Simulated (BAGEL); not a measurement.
# doublet [C6H12]+ at 3 levels

Wanted: a comparison of 3 runs (UHF/3-21G, ROHF/6-31G*, UHF/6-31G*) of doublet [C6H12]+. 

The results are computed with BAGEL 1.2.2.

**1. The structure to begin with**

The species is [C6H12]+ (18 atoms), meant as a doublet with charge +1. SMILES of the parent species: `C=CCC(C)C`. The shape is that of a PBE0-D4/def2-TZVP optimisation. This is one conformer, not always the lowest. That shape belongs to the parent species and isn't relaxed for this state.

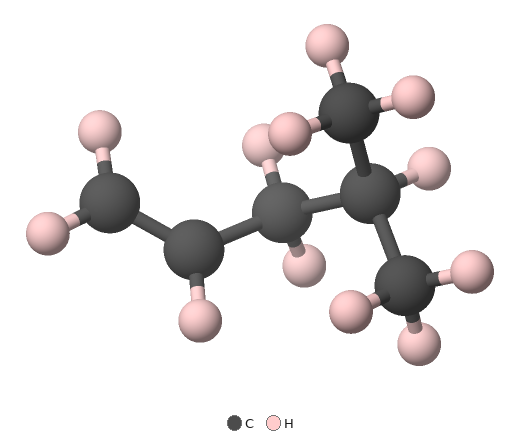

Viewed from a chosen angle; carbon dark grey, hydrogen pink.

**2. A single-point energy at UHF/3-21G (density fitting with cc-pvqz-jkfit) (run 1)**

Contents of input.json:

```json
{ "bagel": [

{
  "title": "molecule",
  "basis": "3-21g",
  "df_basis": "cc-pvqz-jkfit",
  "angstrom": true,
  "geometry": [
    { "atom": "C", "xyz": [      -0.598400,       0.083620,       2.505530 ] },
    { "atom": "C", "xyz": [       0.304460,      -0.007190,       1.538850 ] },
    { "atom": "C", "xyz": [       0.262040,      -0.993910,       0.419860 ] },
    { "atom": "C", "xyz": [       0.104050,      -0.372110,      -0.976910 ] },
    { "atom": "C", "xyz": [       1.264560,       0.546320,      -1.333350 ] },
    { "atom": "C", "xyz": [      -1.228550,       0.346760,      -1.120500 ] },
    { "atom": "H", "xyz": [      -1.455280,      -0.582660,       2.542650 ] },
    { "atom": "H", "xyz": [      -0.514230,       0.820320,       3.296260 ] },
    { "atom": "H", "xyz": [       1.147120,       0.681370,       1.548820 ] },
    { "atom": "H", "xyz": [       1.189020,      -1.581000,       0.429080 ] },
    { "atom": "H", "xyz": [      -0.559950,      -1.696410,       0.592100 ] },
    { "atom": "H", "xyz": [       0.114000,      -1.209600,      -1.685410 ] },
    { "atom": "H", "xyz": [       1.275490,       1.437960,      -0.700570 ] },
    { "atom": "H", "xyz": [       2.226990,       0.040120,      -1.217930 ] },
    { "atom": "H", "xyz": [       1.186800,       0.884930,      -2.369440 ] },
    { "atom": "H", "xyz": [      -1.295770,       1.188000,      -0.425420 ] },
    { "atom": "H", "xyz": [      -2.066780,      -0.322850,      -0.909900 ] },
    { "atom": "H", "xyz": [      -1.355550,       0.736340,      -2.133740 ] }
  ]
},

{
  "title": "uhf",
  "charge": 1,
  "nopen": 1
},

{
  "title": "print",
  "file": "orbitals.molden",
  "orbitals": true
}

]}
```

Launch:

```console
$ BAGEL_NUM_THREADS=1 BAGEL input.json > input.out
```

Log:

```text
* using 1 threads per process

  ===============================================================
  ===============================================================

  *** Geometry ***

  { "atom" : "C", "xyz" : [     -1.130812,      0.158019,      4.734765 ] },
  { "atom" : "C", "xyz" : [      0.575346,     -0.013587,      2.908005 ] },
  { "atom" : "C", "xyz" : [      0.495184,     -1.878218,      0.793420 ] },
  { "atom" : "C", "xyz" : [      0.196626,     -0.703186,     -1.846092 ] },
  { "atom" : "C", "xyz" : [      2.389672,      1.032395,     -2.519666 ] },
  { "atom" : "C", "xyz" : [     -2.321623,      0.655281,     -2.117438 ] },
[... 10 lines of this table left out ...]
  { "atom" : "H", "xyz" : [     -3.905648,     -0.610098,     -1.719462 ] },
  { "atom" : "H", "xyz" : [     -2.561618,      1.391481,     -4.032184 ] },

  Number of auxiliary basis functions:     1248

  Since a DF basis is specified, we compute 2- and 3-index integrals:
    o Being stored without compression. Storage requirement is 0.061 GB

  Number of basis functions:       78
  Number of electrons      :       48

    * METHOD: MOLECULE                             1.66

  *** Open-shell HF ***

  === Nuclear Repulsion ===
   241.5165375273

      * DIIS with orbital gradients will be used.

  === UHF iteration (3-21g) ===
      0       -232.45444180          0.02683735           0.38
      1       -232.55904904          0.00705293           0.38
      2       -232.56958393          0.00329050           0.38
      3       -232.57187478          0.00120288           0.38
      4       -232.57303326          0.00059605           0.37
      5       -232.57342460          0.00023364           0.38
[... 12 lines of this table left out ...]
     18       -232.57348600          0.00000001           0.39
     19       -232.57348600          0.00000000           0.38
    * SCF iteration converged.

    * S^2 (UHF) is 0.7545

    * Permanent dipole moment:
           (    0.127138,     0.070878,    -2.388634) a.u.

    * METHOD: UHF                                  7.95

    * METHOD: PRINT                                0.01

  ===============================================================
```

It took 9.9 s on 1 thread of Intel Xeon 6975P-C (Granite Rapids), shared host; peak memory 0.27 GiB.

**3. A single-point energy at ROHF/6-31G(d) (density fitting with cc-pvqz-jkfit, spherical functions) (run 2)**

Contents of job.json:

```json
{ "bagel" : [

{
  "title" : "molecule",
  "basis" : "6-31gs.json",
  "df_basis" : "cc-pvqz-jkfit",
  "angstrom" : true,
  "geometry" : [
    { "atom" : "C", "xyz" : [   -0.598400,    0.083620,    2.505530 ] },
    { "atom" : "C", "xyz" : [    0.304460,   -0.007190,    1.538850 ] },
    { "atom" : "C", "xyz" : [    0.262040,   -0.993910,    0.419860 ] },
    { "atom" : "C", "xyz" : [    0.104050,   -0.372110,   -0.976910 ] },
    { "atom" : "C", "xyz" : [    1.264560,    0.546320,   -1.333350 ] },
    { "atom" : "C", "xyz" : [   -1.228550,    0.346760,   -1.120500 ] },
    { "atom" : "H", "xyz" : [   -1.455280,   -0.582660,    2.542650 ] },
    { "atom" : "H", "xyz" : [   -0.514230,    0.820320,    3.296260 ] },
    { "atom" : "H", "xyz" : [    1.147120,    0.681370,    1.548820 ] },
    { "atom" : "H", "xyz" : [    1.189020,   -1.581000,    0.429080 ] },
    { "atom" : "H", "xyz" : [   -0.559950,   -1.696410,    0.592100 ] },
    { "atom" : "H", "xyz" : [    0.114000,   -1.209600,   -1.685410 ] },
    { "atom" : "H", "xyz" : [    1.275490,    1.437960,   -0.700570 ] },
    { "atom" : "H", "xyz" : [    2.226990,    0.040120,   -1.217930 ] },
    { "atom" : "H", "xyz" : [    1.186800,    0.884930,   -2.369440 ] },
    { "atom" : "H", "xyz" : [   -1.295770,    1.188000,   -0.425420 ] },
    { "atom" : "H", "xyz" : [   -2.066780,   -0.322850,   -0.909900 ] },
    { "atom" : "H", "xyz" : [   -1.355550,    0.736340,   -2.133740 ] }
  ]
},
{ "title" : "rohf", "charge" : 1, "nopen" : 1 },
{ "title" : "print", "file" : "orbitals.molden", "orbitals" : true }

]}
```

The basis set 6-31G* is read from a file made from the Basis Set Exchange's data (not shown).

Launch:

```console
$ BAGEL_NUM_THREADS=1 BAGEL job.json > job.out
```

Log:

```text
* using 1 threads per process

  ===============================================================
  ===============================================================

  *** Geometry ***

  { "atom" : "C", "xyz" : [     -1.130812,      0.158019,      4.734765 ] },
  { "atom" : "C", "xyz" : [      0.575346,     -0.013587,      2.908005 ] },
  { "atom" : "C", "xyz" : [      0.495184,     -1.878218,      0.793420 ] },
  { "atom" : "C", "xyz" : [      0.196626,     -0.703186,     -1.846092 ] },
  { "atom" : "C", "xyz" : [      2.389672,      1.032395,     -2.519666 ] },
  { "atom" : "C", "xyz" : [     -2.321623,      0.655281,     -2.117438 ] },
[... 10 lines of this table left out ...]
  { "atom" : "H", "xyz" : [     -3.905648,     -0.610098,     -1.719462 ] },
  { "atom" : "H", "xyz" : [     -2.561618,      1.391481,     -4.032184 ] },

  Number of auxiliary basis functions:     1248

  Since a DF basis is specified, we compute 2- and 3-index integrals:
    o Being stored without compression. Storage requirement is 0.116 GB

  Number of basis functions:      108
  Number of electrons      :       48

    * METHOD: MOLECULE                             1.86

  *** Open-shell HF ***

  === Nuclear Repulsion ===
   241.5165375273

      * DIIS with orbital gradients will be used.

  === ROHF iteration (6-31gs.json) ===
      0       -233.71191708          0.02377837           0.56
      1       -233.84860323          0.00722142           0.55
      2       -233.86479582          0.00356569           0.54
      3       -233.86870791          0.00121074           0.54
      4       -233.87013940          0.00052435           0.55
      5       -233.87047652          0.00022983           0.54
[... 10 lines of this table left out ...]
     16       -233.87056428          0.00000002           0.55
     17       -233.87056428          0.00000001           0.55
    * SCF iteration converged.

    * S^2 (ROHF) is 0.7500

    * Permanent dipole moment:
           (    0.146101,     0.071589,    -2.434193) a.u.

    * METHOD: ROHF                                10.45

    * METHOD: PRINT                                0.01

  ===============================================================
```

Run time: 13 s. Hardware: 1 thread of Intel Xeon 6975P-C (Granite Rapids), shared host; peak memory 0.39 GiB.

**4. The energy at UHF/6-31G(d) (density fitting with cc-pvqz-jkfit, spherical functions) (run 3)**

Contents of input.json:

```json
{ "bagel" : [

{
  "title" : "molecule",
  "basis" : "6-31gs.json",
  "df_basis" : "cc-pvqz-jkfit",
  "angstrom" : true,
  "geometry" : [
    { "atom" : "C", "xyz" : [      -0.598400,       0.083620,       2.505530 ] },
    { "atom" : "C", "xyz" : [       0.304460,      -0.007190,       1.538850 ] },
    { "atom" : "C", "xyz" : [       0.262040,      -0.993910,       0.419860 ] },
    { "atom" : "C", "xyz" : [       0.104050,      -0.372110,      -0.976910 ] },
    { "atom" : "C", "xyz" : [       1.264560,       0.546320,      -1.333350 ] },
    { "atom" : "C", "xyz" : [      -1.228550,       0.346760,      -1.120500 ] },
    { "atom" : "H", "xyz" : [      -1.455280,      -0.582660,       2.542650 ] },
    { "atom" : "H", "xyz" : [      -0.514230,       0.820320,       3.296260 ] },
    { "atom" : "H", "xyz" : [       1.147120,       0.681370,       1.548820 ] },
    { "atom" : "H", "xyz" : [       1.189020,      -1.581000,       0.429080 ] },
    { "atom" : "H", "xyz" : [      -0.559950,      -1.696410,       0.592100 ] },
    { "atom" : "H", "xyz" : [       0.114000,      -1.209600,      -1.685410 ] },
    { "atom" : "H", "xyz" : [       1.275490,       1.437960,      -0.700570 ] },
    { "atom" : "H", "xyz" : [       2.226990,       0.040120,      -1.217930 ] },
    { "atom" : "H", "xyz" : [       1.186800,       0.884930,      -2.369440 ] },
    { "atom" : "H", "xyz" : [      -1.295770,       1.188000,      -0.425420 ] },
    { "atom" : "H", "xyz" : [      -2.066780,      -0.322850,      -0.909900 ] },
    { "atom" : "H", "xyz" : [      -1.355550,       0.736340,      -2.133740 ] }
  ]
},

{
  "title" : "uhf",
  "charge" : 1,
  "nopen" : 1
},

{
  "title" : "print",
  "file" : "orbitals.molden",
  "orbitals" : true
}

]}
```

The basis set 6-31G* is read from a file made from the Basis Set Exchange's data (not shown).

Launch:

```console
$ BAGEL_NUM_THREADS=1 BAGEL input.json > input.out
```

Log:

```text
* using 1 threads per process

  ===============================================================
  ===============================================================

  *** Geometry ***

  { "atom" : "C", "xyz" : [     -1.130812,      0.158019,      4.734765 ] },
  { "atom" : "C", "xyz" : [      0.575346,     -0.013587,      2.908005 ] },
  { "atom" : "C", "xyz" : [      0.495184,     -1.878218,      0.793420 ] },
  { "atom" : "C", "xyz" : [      0.196626,     -0.703186,     -1.846092 ] },
  { "atom" : "C", "xyz" : [      2.389672,      1.032395,     -2.519666 ] },
  { "atom" : "C", "xyz" : [     -2.321623,      0.655281,     -2.117438 ] },
[... 10 lines of this table left out ...]
  { "atom" : "H", "xyz" : [     -3.905648,     -0.610098,     -1.719462 ] },
  { "atom" : "H", "xyz" : [     -2.561618,      1.391481,     -4.032184 ] },

  Number of auxiliary basis functions:     1248

  Since a DF basis is specified, we compute 2- and 3-index integrals:
    o Being stored without compression. Storage requirement is 0.116 GB

  Number of basis functions:      108
  Number of electrons      :       48

    * METHOD: MOLECULE                             1.85

  *** Open-shell HF ***

  === Nuclear Repulsion ===
   241.5165375273

      * DIIS with orbital gradients will be used.

  === UHF iteration (6-31gs.json) ===
      0       -233.71191708          0.02377837           0.58
      1       -233.85148403          0.00718001           0.55
      2       -233.86735998          0.00346267           0.55
      3       -233.87091611          0.00115670           0.55
      4       -233.87236255          0.00052757           0.54
      5       -233.87276150          0.00025787           0.55
[... 12 lines of this table left out ...]
     18       -233.87290103          0.00000001           0.56
     19       -233.87290103          0.00000001           0.55
    * SCF iteration converged.

    * S^2 (UHF) is 0.7549

    * Permanent dipole moment:
           (    0.142008,     0.073140,    -2.425265) a.u.

    * METHOD: UHF                                 11.67

    * METHOD: PRINT                                0.01

  ===============================================================
```

Wall time 14 s (1 thread of Intel Xeon 6975P-C (Granite Rapids), shared host); peak memory 0.39 GiB.

**5. The series**

| run | level | energy (Eh) | ⟨S²⟩ | wall time |
| --- | --- | --- | --- | --- |
| 1 | UHF/3-21G (density fitting with cc-pvqz-jkfit) | -232.573486 | 0.754 | 9.9 s |
| 2 | ROHF/6-31G* (density fitting with cc-pvqz-jkfit, spherical functions) | -233.870564 | 0.750 | 13 s |
| 3 | UHF/6-31G* (density fitting with cc-pvqz-jkfit, spherical functions) | -233.872901 | 0.755 | 14 s |

**6. Outcome**

| quantity | value |
| --- | --- |
| run 3: total energy | -233.87290 Eh |
| run 3: ⟨S²⟩ | 0.755 |

In words: Over the runs the total energy spans 35.359 eV. All runs together took 36 s, the longest 14 s.
